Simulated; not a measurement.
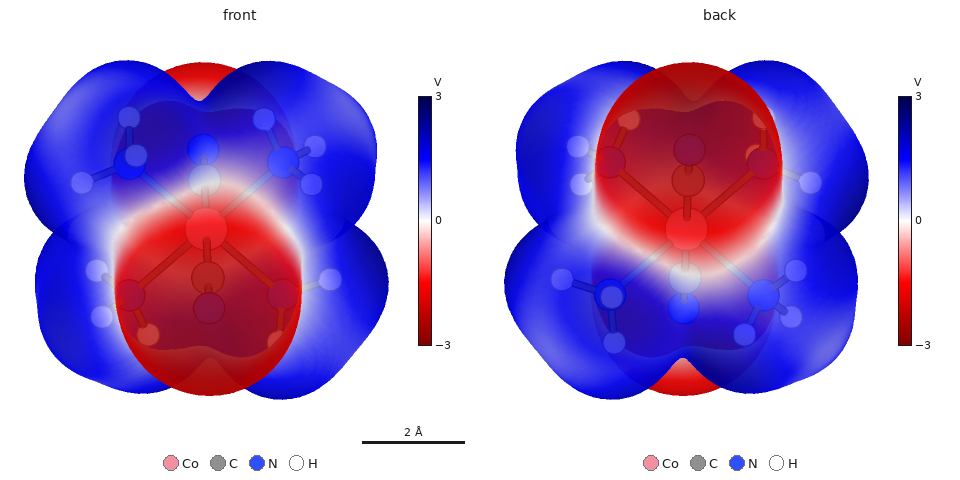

C2H12CoN6 (doublet). The electrostatic potential painted on the density surface at 0.002 e/bohr³, seen from the front and from behind; the colour scale runs from red (negative) to blue (positive).

Geometry: r2SCAN-D4/def2-SVP.

Computed with UKS PBE0-D4/def2-TZVP.

Input file:

```
crystal:
  periodic: [false, false, false]
  atoms:
    - {symbol: Co, position_ang: [0.000606, 0.000714, -0.000006]}
    - {symbol: C, position_ang: [-0.003459, -0.001016, 1.895031]}
    - {symbol: N, position_ang: [-0.001391, -0.003252, 3.070839]}
    - {symbol: C, position_ang: [0.004941, 0.000579, -1.895009]}
    - {symbol: N, position_ang: [0.004412, -0.002436, -3.070816]}
    - {symbol: N, position_ang: [2.143438, 0.003039, 0.010443]}
    - {symbol: H, position_ang: [2.531521, -0.405406, -0.842255]}
    - {symbol: H, position_ang: [2.517815, -0.507309, 0.812785]}
    - {symbol: H, position_ang: [2.541434, 0.941679, 0.075939]}
    - {symbol: N, position_ang: [-2.142947, -0.003400, -0.002697]}
    - {symbol: H, position_ang: [-2.524521, 0.379853, -0.869949]}
    - {symbol: H, position_ang: [-2.524409, 0.530187, 0.780943]}
    - {symbol: H, position_ang: [-2.541600, -0.939768, 0.088664]}
    - {symbol: N, position_ang: [-0.002931, 2.143836, -0.003039]}
    - {symbol: H, position_ang: [0.381480, 2.528941, 0.862156]}
    - {symbol: H, position_ang: [-0.939803, 2.541197, -0.094030]}
    - {symbol: H, position_ang: [0.528675, 2.523219, -0.789084]}
    - {symbol: N, position_ang: [0.002427, -2.142592, -0.004728]}
    - {symbol: H, position_ang: [-0.510731, -2.518556, -0.804476]}
    - {symbol: H, position_ang: [-0.405053, -2.526636, 0.850237]}
    - {symbol: H, position_ang: [0.940112, -2.542861, -0.070967]}
basis:
  gaussian: {orbitals: def2-TZVP, initial_orbitals: start.molden}
magnetization: {spin_polarized: true, initial_magnetization: 1}
hamiltonian: {xc: pbe0, dispersion: d4}
scf: {omitted_lower_state_checks: [starts]}
output: {orbitals: {seedname: orbitals}}
```

Run with:

```sh
dft run in.yaml --threads 4 --pin off --events-out ev --progress --plain --max-ram 9574MiB
```

Describe the electrostatic potential map.

Answer. The most negative region (about −2.7 V) lies over N5, the most positive (about +2.3 V) over H9, H13, H16 and H21.

Time and hardware: the PBE0-D4/def2-TZVP single point behind this (21 atoms in its input) needed 89 s of wall time on 4 threads of Arm Neoverse V2. The host was shared, and the program was a development build.
